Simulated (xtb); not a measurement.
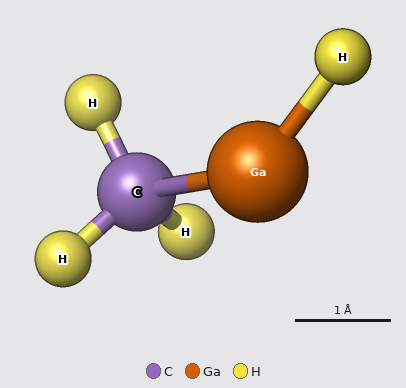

**Figure 1.** The structure as given in the input (ball-and-stick view, seen at a tilt). Sticks mark near contacts. Bond lengths as drawn: C–Ga 2.02 Å, C–H 1.09 Å and Ga–H 1.57 Å.

## Geometry relaxation of CH4Ga (charge +1) (part 1 of 3)

The run: geometry relaxation of CH4Ga, charge +1. Method and program: GFN2-xTB (xtb 6.7.1 later snapshot).

## Input file (mol.xyz)
```
6

C     -0.79544000     0.94374000    -0.41896000
Ga     0.78123000    -0.25811000    -0.02921000
H     -0.50680000     1.98280000    -0.57617000
H     -1.47404000     0.87631000     0.43332000
H     -1.32468000     0.59728000    -1.30814000
H      2.27149000    -0.16739000    -0.49910000
```

## File .CHRG
```
1
```

## File .UHF
```
0
```

Run on 1 thread of Arm Neoverse V2, 128 GiB of memory available, shared host.

Launch command:
```bash
xtb mol.xyz --ohess --gfn2 | tee out.txt
```

## Output
```
* xtb version 6.7.1
   ID    Z sym.   atoms
    1    6 C      1
    2   31 Ga     2
    3    1 H      3-6

           -------------------------------------------------
          |                Calculation Setup                |
           -------------------------------------------------

          program call               : xtb mol.xyz --ohess --gfn2
          coordinate file            : mol.xyz
          omp threads                :                     1

           -------------------------------------------------
          |                 G F N 2 - x T B                 |
           -------------------------------------------------

      * Hamiltonian:
        H0-scaling (s, p, d)           1.850000    2.230000    2.230000
        zeta-weighting                 0.500000
      * Dispersion:
        s8                             2.700000
        a1                             0.520000
        a2                             5.000000
        s9                             5.000000
      * Repulsion:
        kExp                           1.500000    1.000000
        rExp                           1.000000
      * Coulomb:
        alpha                          2.000000
        third order                    shell-resolved
        anisotropic                    true
        a3                             3.000000
        a5                             4.000000
        cn-shift                       1.200000
        cn-exp                         4.000000
        max-rad                        5.000000

          ...................................................
          :                      SETUP                      :
          :.................................................:
          :  # basis functions                  18          :
          :  # atomic orbitals                  17          :
          :  # shells                            9          :
          :  # electrons                        10          :
          :  max. iterations                   250          :
          :  Hamiltonian                  GFN2-xTB          :
          :  restarted?                      false          :
          :  GBSA solvation                  false          :
          :  PC potential                    false          :
          :  electronic temp.          300.0000000     K    :
          :  accuracy                    1.0000000          :
          :  -> integral cutoff          0.2500000E+02      :
          :  -> integral neglect         0.1000000E-07      :
          :  -> SCF convergence          0.1000000E-05 Eh   :
          :  -> wf. convergence          0.1000000E-03 e    :
          :  Broyden damping             0.4000000          :
          :  net charge                          1          :
          :  unpaired electrons                  0          :
          ...................................................

 iter      E             dE          RMSdq      gap      omega  full diag
   1     -4.9286026 -0.492860E+01  0.192E+01    2.99       0.0  T
   2     -4.9336950 -0.509242E-02  0.127E+01    2.77       1.0  T
   3     -4.9255898  0.810523E-02  0.210E+00    2.70       1.0  T
   4     -4.9310703 -0.548047E-02  0.169E+00    2.66       1.0  T
   5     -4.9349100 -0.383970E-02  0.252E-01    2.69       1.0  T
   6     -4.9349475 -0.375919E-04  0.371E-02    2.69       1.1  T
   7     -4.9349484 -0.895119E-06  0.140E-02    2.69       2.9  T
   8     -4.9349486 -0.189866E-06  0.642E-03    2.69       6.4  T
   9     -4.9349486 -0.193393E-08  0.324E-03    2.69      12.6  T
  10     -4.9349486 -0.978800E-09  0.223E-04    2.69     183.4  T
  11     -4.9349486 -0.461853E-11  0.174E-04    2.69     234.4  T

   *** convergence criteria satisfied after 11 iterations ***

         #    Occupation            Energy/Eh            Energy/eV
      -------------------------------------------------------------
         1        2.0000           -0.8130690             -22.1247
         2        2.0000           -0.7682436             -20.9050
         3        2.0000           -0.6876500             -18.7119
         4        2.0000           -0.6861596             -18.6714
         5        2.0000           -0.6307787             -17.1644 (HOMO)
         6                         -0.5317830             -14.4706 (LUMO)
         7                         -0.3969226             -10.8008
         8                         -0.3355853              -9.1317
         9                         -0.2888608              -7.8603
        10                         -0.2645047              -7.1975
       ...                                ...                  ...
        17                          0.7786271              21.1875
      -------------------------------------------------------------
                  HL-Gap            0.0989956 Eh            2.6938 eV
             Fermi-level           -0.5812809 Eh          -15.8175 eV

 SCC (total)                   0 d,  0 h,  0 min,  0.002 sec
 SCC setup                      ...        0 min,  0.000 sec (  2.603%)
 Dispersion                     ...        0 min,  0.000 sec (  1.084%)
 classical contributions        ...        0 min,  0.000 sec (  0.230%)
 integral evaluation            ...        0 min,  0.000 sec ( 13.052%)
 iterations                     ...        0 min,  0.001 sec ( 61.240%)
 molecular gradient             ...        0 min,  0.000 sec ( 18.053%)
 printout                       ...        0 min,  0.000 sec (  3.246%)

         :::::::::::::::::::::::::::::::::::::::::::::::::::::
         ::                     SUMMARY                     ::
         :::::::::::::::::::::::::::::::::::::::::::::::::::::
         :: total energy              -4.875675774370 Eh    ::
         :: gradient norm              0.026361445368 Eh/a0 ::
         :: HOMO-LUMO gap              2.693808521033 eV    ::
         ::.................................................::
         :: SCC energy                -4.934948515745 Eh    ::
         :: -> isotropic ES            0.120698947463 Eh    ::
         :: -> anisotropic ES         -0.014076316127 Eh    ::
         :: -> anisotropic XC          0.004731878501 Eh    ::
         :: -> dispersion             -0.001304066272 Eh    ::
         :: repulsion energy           0.059272741375 Eh    ::
         :: add. restraining           0.000000000000 Eh    ::
         :: total charge               1.000000000000 e     ::
         :::::::::::::::::::::::::::::::::::::::::::::::::::::

      -----------------------------------------------------------
     |                   =====================                   |
     |                        A N C O P T                        |
     |                   =====================                   |
     |               Approximate Normal Coordinate               |
     |                Rational Function Optimizer                |
      -----------------------------------------------------------

          ...................................................
          :                      SETUP                      :
          :.................................................:
          :   optimization level            normal          :
          :   max. optcycles                   200          :
          :   ANC micro-cycles                  20          :
          :   degrees of freedom                12          :
          :.................................................:
          :   RF solver                   davidson          :
          :   write xtbopt.log                true          :
          :   linear?                        false          :
          :   energy convergence         0.5000000E-05 Eh   :
          :   grad. convergence          0.1000000E-02 Eh/α :
          :   maximum RF displ.          1.0000000          :
          :   Hlow (freq-cutoff)         0.1000000E-01      :
          :   Hmax (freq-cutoff)         5.0000000          :
          :   S6 in model hess.         20.0000000          :
          ...................................................

generating ANC from exact Hessian ...
Using Lindh-Hessian (1995)
 Shifting diagonal of input Hessian by    7.4105219475242576E-003
 Lowest  eigenvalues of input Hessian
    0.000000    0.000000    0.000000    0.000000    0.000000    0.000000
    0.010000    0.012743    0.029447    0.032639    0.080308    0.121851
    0.122534    0.229248    0.384505    0.743336    1.057187    1.072716
 Highest eigenvalues
    0.122534    0.229248    0.384505    0.743336    1.057187    1.072716

........................................................................
.............................. CYCLE    1 ..............................
........................................................................

 iter      E             dE          RMSdq      gap      omega  full diag
   1     -4.9349486 -0.493495E+01  0.541E-05    2.69       0.0  T
   2     -4.9349486  0.435207E-13  0.198E-05    2.69    2058.7  T
   3     -4.9349486  0.912159E-12  0.298E-05    2.69    1368.6  T
     SCC iter.                  ...        0 min,  0.000 sec
     gradient                   ...        0 min,  0.000 sec
 * total energy  :    -4.8756758 Eh     change       -0.2849276E-11 Eh
   gradient norm :     0.0263613 Eh/α   predicted     0.0000000E+00 (-100.00%)
   displ. norm   :     0.6572625 α      lambda       -0.1518024E-01
   maximum displ.:     0.5574381 α      in ANC's #2, #3, #4, ...

........................................................................
.............................. CYCLE    2 ..............................
........................................................................

 iter      E             dE          RMSdq      gap      omega  full diag
   1     -4.9407426 -0.494074E+01  0.565E+00    3.01       0.0  T
   2     -4.9405778  0.164808E-03  0.276E+00    3.06       1.0  T
   3     -4.9323095  0.826834E-02  0.284E+00    3.07       1.0  T
   4     -4.9417051 -0.939568E-02  0.358E-01    3.07       1.0  T
   5     -4.9417285 -0.233511E-04  0.142E-01    3.06       1.0  T
   6     -4.9417638 -0.352979E-04  0.303E-02    3.06       1.3  T
   7     -4.9417639 -0.138674E-06  0.349E-03    3.06      11.7  T
   8     -4.9417639 -0.383382E-08  0.424E-04    3.06      96.2  T
   9     -4.9417639 -0.589075E-10  0.210E-04    3.06     194.6  T
     SCC iter.                  ...        0 min,  0.000 sec
     gradient                   ...        0 min,  0.000 sec
 * total energy  :    -4.8860048 Eh     change       -0.1032905E-01 Eh
   gradient norm :     0.0133839 Eh/α   predicted    -0.1086900E-01 (   5.23%)
   displ. norm   :     0.5130615 α      lambda       -0.4797517E-02
   maximum displ.:     0.5039753 α      in ANC's #2, #5, #3, ...

........................................................................
.............................. CYCLE    3 ..............................
........................................................................

 iter      E             dE          RMSdq      gap      omega  full diag
   1     -4.9410907 -0.494109E+01  0.291E+00    3.01       0.0  T
   2     -4.9408735  0.217196E-03  0.138E+00    3.03       1.0  T
   3     -4.9374952  0.337826E-02  0.194E+00    3.05       1.0  T
   4     -4.9416433 -0.414806E-02  0.268E-01    3.04       1.0  T
   5     -4.9416603 -0.169679E-04  0.130E-01    3.03       1.0  T
   6     -4.9416835 -0.232134E-04  0.949E-03    3.03       4.3  T
   7     -4.9416835 -0.964859E-09  0.373E-03    3.03      10.9  T
   8     -4.9416835 -0.810942E-08  0.493E-04    3.03      82.9  T
   9     -4.9416835 -0.166969E-10  0.193E-04    3.03     211.1  T
     SCC iter.                  ...        0 min,  0.000 sec
     gradient                   ...        0 min,  0.000 sec
 * total energy  :    -4.8887310 Eh     change       -0.2726201E-02 Eh
   gradient norm :     0.0186067 Eh/α   predicted    -0.3030183E-02 (  11.15%)
   displ. norm   :     0.1223807 α      lambda       -0.1138231E-02
   maximum displ.:     0.0888830 α      in ANC's #2, #3, #9, ...

........................................................................
.............................. CYCLE    4 ..............................
........................................................................

 iter      E             dE          RMSdq      gap      omega  full diag
   1     -4.9425670 -0.494257E+01  0.668E-01    3.09       0.0  T
   2     -4.9425672 -0.140019E-06  0.419E-01    3.09       1.0  T
   3     -4.9425082  0.589620E-04  0.183E-01    3.09       1.0  T
   4     -4.9425704 -0.622323E-04  0.138E-02    3.09       3.0  T
   5     -4.9425705 -0.243459E-07  0.487E-03    3.09       8.4  T
   6     -4.9425705 -0.186066E-07  0.827E-04    3.09      49.4  T
   7     -4.9425705 -0.631480E-09  0.350E-04    3.09     116.5  T
     SCC iter.                  ...        0 min,  0.000 sec
     gradient                   ...        0 min,  0.000 sec
 * total energy  :    -4.8897145 Eh     change       -0.9834992E-03 Eh
   gradient norm :     0.0145017 Eh/α   predicted    -0.5776380E-03 ( -41.27%)
   displ. norm   :     0.2689397 α      lambda       -0.2849315E-02
   maximum displ.:     0.1457848 α      in ANC's #8, #9, #3, ...
```

The xtb run behind this (6 atoms in its input) took 0.06 s (wall time) on one thread of Arm Neoverse V2. The machine was shared with other jobs, which can slow a run.
